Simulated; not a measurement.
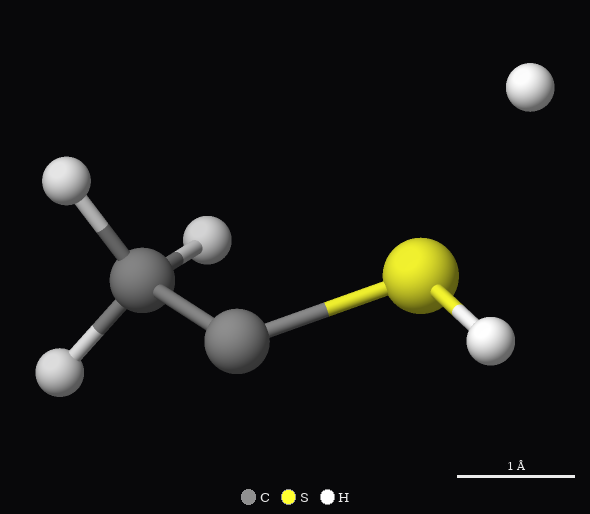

The picture shows the input geometry.

Input:

```yaml
crystal:
  periodic: [false, false, false]
  atoms:
    - {symbol: C, position_ang: [0.513008, -0.046141, -0.712217]}
    - {symbol: S, position_ang: [-1.096455, 0.454814, -0.717442]}
    - {symbol: C, position_ang: [0.790317, -0.745105, 0.604746]}
    - {symbol: H, position_ang: [-1.196989, 1.036772, -1.949915]}
    - {symbol: H, position_ang: [-1.922843, 2.311503, -0.287313]}
    - {symbol: H, position_ang: [1.363849, -0.088984, 1.305792]}
    - {symbol: H, position_ang: [1.464118, -1.611047, 0.415909]}
    - {symbol: H, position_ang: [-0.094115, -1.132834, 1.192679]}
basis:
  gaussian: {orbitals: def2-TZVPD}
total_charge: -1
hamiltonian: {xc: pbe0, dispersion: d4}
relax: {f_tol: 0.005, max_steps: 200}
```

Command:

```sh
dft run in.yaml --threads 2 --pin off --events-out ev --progress --plain --max-ram 4352MiB
```

Result (its end):

```
mean field -12981.47850111 eV, -477.0605357537 hartree, gradient 1.6e-5 eV, S^2 0.000000; 1 other end points of the search recorded, 0 dependent functions left out
the calculation of the forces begins
reference -12981.47854253 eV, -477.0605372757 hartree; 17, 17 occupied and 148, 148 virtual orbitals, 918 factors
Total energy: -12981.61959281 eV, -477.0657207780 hartree
Atom 0 at     0.483903    -0.009633    -0.699644 Å, force    -0.001304     0.003268     0.000939 eV/Å
Atom 1 at    -1.087234     0.482344    -0.696020 Å, force     0.004024    -0.001174     0.001875 eV/Å
Atom 2 at     0.773380    -0.722094     0.599083 Å, force    -0.000657    -0.003226    -0.002168 eV/Å
Atom 3 at    -1.204536     1.009779    -1.926140 Å, force    -0.001009     0.001544    -0.000256 eV/Å
Atom 4 at    -1.807552     2.186539    -0.285562 Å, force     0.000088    -0.000824    -0.000992 eV/Å
Atom 5 at     1.333887    -0.084476     1.302143 Å, force    -0.000617     0.002060    -0.003127 eV/Å
Atom 6 at     1.435036    -1.575491     0.397189 Å, force     0.000196    -0.000501     0.002465 eV/Å
Atom 7 at    -0.105995    -1.107990     1.161189 Å, force    -0.000721    -0.001146     0.001264 eV/Å
Dipole moment:     0.168260    -0.819317     0.148897 e Å
```

Time and hardware: the PBE0-D4/def2-TZVPD run behind this (8 atoms in its input) took 37 s of wall time on 2 threads of Arm Neoverse V1. The host was shared with other jobs. The program was a development build.
